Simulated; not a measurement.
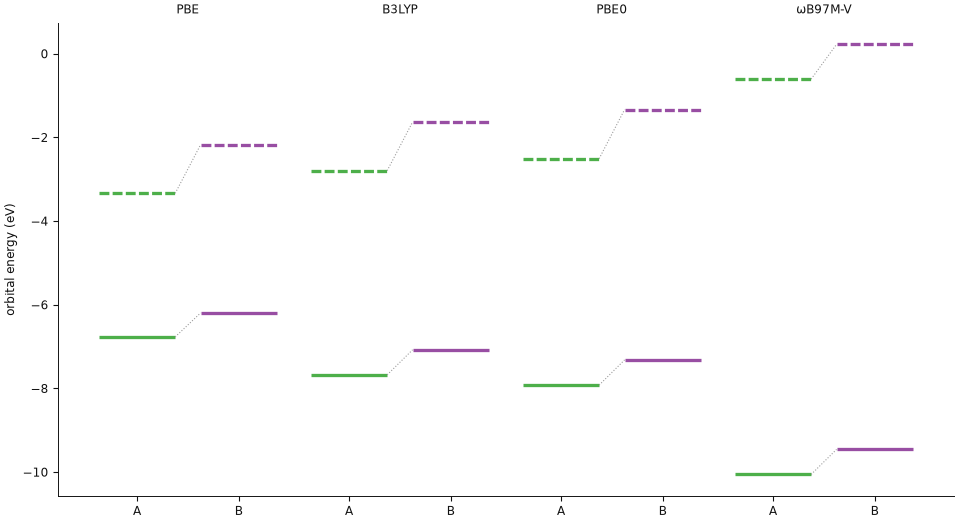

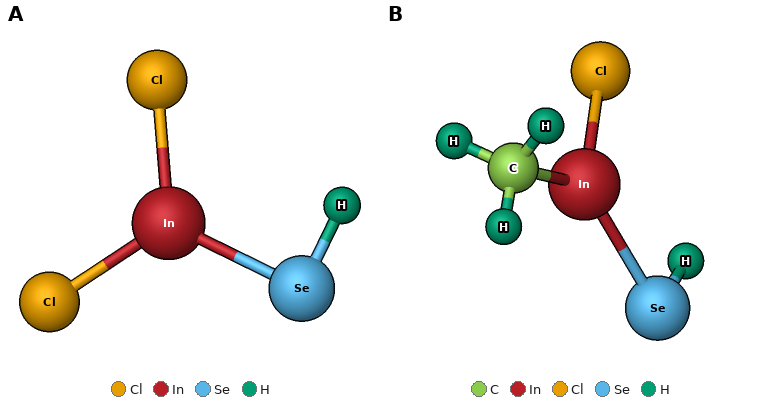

One change: A, InHSeCl₂ (SMILES [Cl][In]([Cl])[SeH]), becomes B, CH₄ClInSe (SMILES [CH3][In]([Cl])[SeH]). Cl on In is replaced by CH₃. HOMO (solid) and LUMO (dashed) computed in def2-TZVPP at PBE0-D4/def2-TZVP geometries, both minima by their frequencies, gas phase. Empty levels above zero depend strongly on the basis.

What does the change do to HOMO and LUMO?

PBE: the HOMO rises by 0.57 eV, the LUMO rises by 1.16 eV, and the separation goes from 3.43 to 4.02 eV. B3LYP: the HOMO rises by 0.60 eV, the LUMO rises by 1.16 eV, and the separation goes from 4.88 to 5.44 eV. PBE0: the HOMO rises by 0.60 eV, the LUMO rises by 1.17 eV, and the separation goes from 5.41 to 5.98 eV. ωB97M-V: the HOMO rises by 0.60 eV, the LUMO rises by 0.83 eV, and the separation goes from 9.45 to 9.68 eV.

Do the functionals agree on the effect?

They agree on the direction for both levels; the HOMO shift lies between 0.57 and 0.60 eV and the LUMO shift between 0.83 and 1.17 eV, while the separations themselves differ by up to 6.0 eV between functionals.

Known limits of this run: core potentials past krypton; spin-orbit coupling is left out, and with In it can shift these values.
